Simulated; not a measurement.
```sh
dft run in.yaml --threads 2 --pin off --events-out ev --progress --plain --max-ram 4352MiB
```

```yaml
crystal:
  periodic: [false, false, false]
  atoms:
    - {symbol: N, position_ang: [-1.086162, 1.461370, 0.051156]}
    - {symbol: C, position_ang: [0.087303, 1.138215, 0.425350]}
    - {symbol: Al, position_ang: [0.973108, -0.615192, 0.139885]}
    - {symbol: S, position_ang: [-0.194749, -2.207542, -0.784870]}
    - {symbol: H, position_ang: [-1.556365, 0.690581, -0.432104]}
    - {symbol: H, position_ang: [0.627674, 1.941871, 0.946429]}
    - {symbol: H, position_ang: [2.469649, -0.933266, 0.529722]}
    - {symbol: H, position_ang: [-1.320459, -1.476037, -0.875567]}
basis:
  gaussian: {orbitals: def2-TZVPP}
hamiltonian: {xc: pbe0, dispersion: d4}
output: {orbitals: {seedname: orbitals}}
```

What structure does this define?

The molecule is CH₄AlNS. Coordination: 1 N bent; 1 C trigonal planar; 1 Al trigonal planar; 1 S bent.

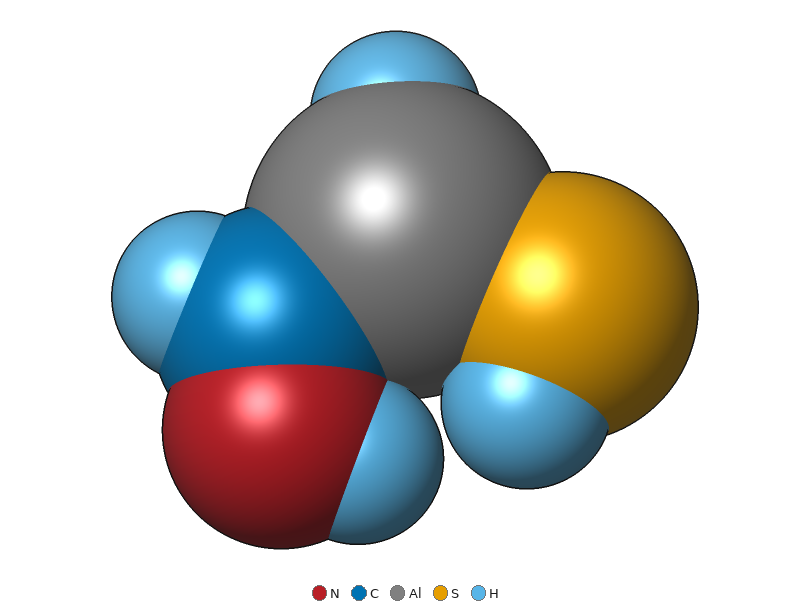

Run time: the PBE0-D4/def2-TZVPP run behind this (8 atoms in its input) took 3.6 s on 2 threads of Arm Neoverse V2. The host was shared, so the time is rough. The program was a development build.
